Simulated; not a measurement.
# Simulated scanning tunnelling microscopy of three layers of 1T-VS₂

Constant-current images of three layers of 1T-VS₂, simulated with PBE-D4, 24 × 24 k-points in the plane, at a sample bias of −3 V and +3 V. Heights count from the topmost atom.

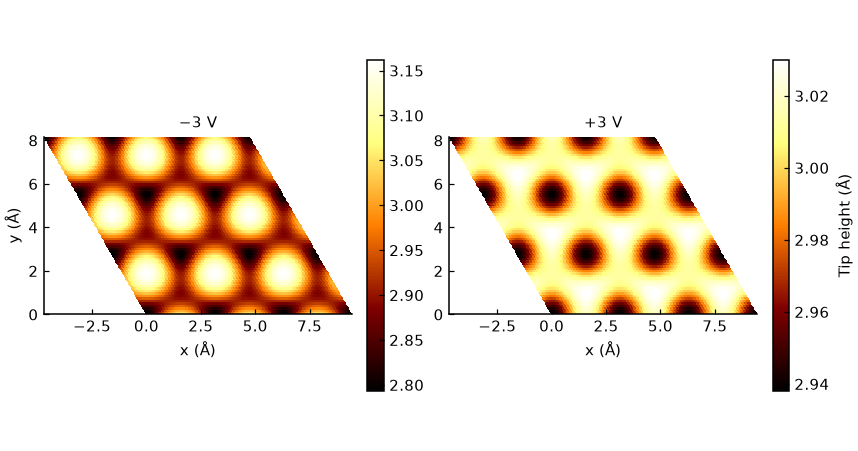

At −3 V, where electrons tunnel out of filled states of the sample, the tip stands highest over an S atom of the outermost layer, and its height varies by 0.37 Å. At +3 V, where electrons tunnel into empty states of the sample, the tip stands highest between the atoms, and its height varies by 0.09 Å. The images rest on the density of states at the tip's centre (Tersoff–Hamann), without a real tip's shape or forces. The sheet is a model: the run doesn't tell whether it can be made.

Measured cost: 2.3 min on 4 threads of Arm Neoverse V1, shared host (SCF and DOS, PBE-D4, spin-polarised, VS2, 9 atoms, k-mesh 24×24×1, cutoff 420 eV).
